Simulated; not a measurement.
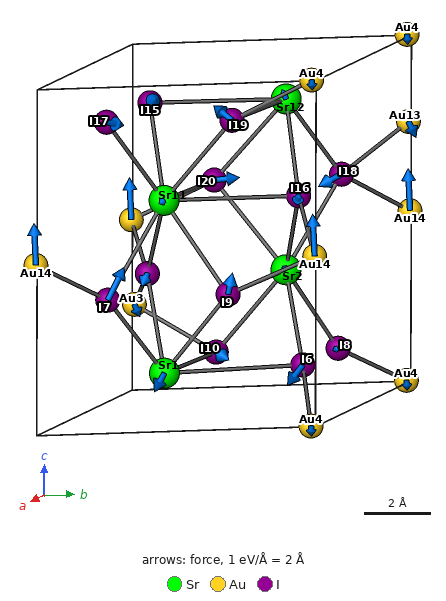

Starting geometry of solid SrAuI$_{3}$ (built on the KVCl3-194 type type) with the computed forces as blue arrows. Style: ball-and-stick. Shown: the cell of the calculation, slightly off an axis.

Case: shaken.

These are results of DFT, PBEsol, plane waves, PAW, not measurements. Set-up: plane-wave cutoff 420 eV; k-point mesh 3 × 3 × 2; occupations fermi dirac; smearing width 0.05 eV; no spin polarisation; cell and atoms relaxed; force threshold 0.01 eV/Å; at most 120 steps.

Is this structure relaxed? If not, where do the atoms go?

It isn't relaxed: the largest force vector, on an Au atom, is 0.66 eV/Å. The final displacements have little in common with the starting forces (cosine between the two patterns 0.27). The atom that moves furthest relative to the cell is an Au atom (1.79 Å along [−1 3 0]). By element the largest moves are Au 1.79 Å, I 1.24 Å, Sr 0.73 Å. Cell: a 8.596 → 8.862 Å (+3.1 %), b 8.652 → 11.114 Å (+28.5 %), c 10.692 → 9.166 Å (−14.3 %), α 89.9° → 88.9°, β 90.3° → 89.1°, γ 120.8° → 126.3°. Volume +6.5 %. Among the contacts that change: Au–I 3.002 → 6.139 Å, I–Sr 4.291 → 6.417 Å, I–Sr 4.308 → 6.247 Å, I–Sr 4.281 → 6.202 Å. Near contacts open: Au–I (2.93 → 4.71 Å), Au–I (2.95 → 4.03 Å), Au–I (3.00 → 6.14 Å), Au–I (3.03 → 4.02 Å). Among the angles between lasting bonds that change: I–Au–I 98.8° → 141.2°, I–Au–I 102.9° → 145.0°, Sr–I–Au 158.4° → 118.3°. The space group stays P1 (No. 1). The energy falls by 3.876 eV per cell of the calculation in 35 accepted moves (39 points after the start). The largest force component goes from 0.65 to 0.0046 eV/Å. The pressure goes from 0.16 to 0.00 GPa. The line search rejected the trial steps at points 21, 24 of the run, counted from 0. The SCF was repeated twice at an unchanged geometry on a basis and grid sized afresh for the cell, which shifted the energy by 75.1 meV per cell of the calculation at most. Cost: 63 s on 1 × NVIDIA H100 80GB HBM3 with 2 threads of AMD EPYC 7R13 Processor (Zen 3), with other jobs on the host, peak memory 1.6 GiB.
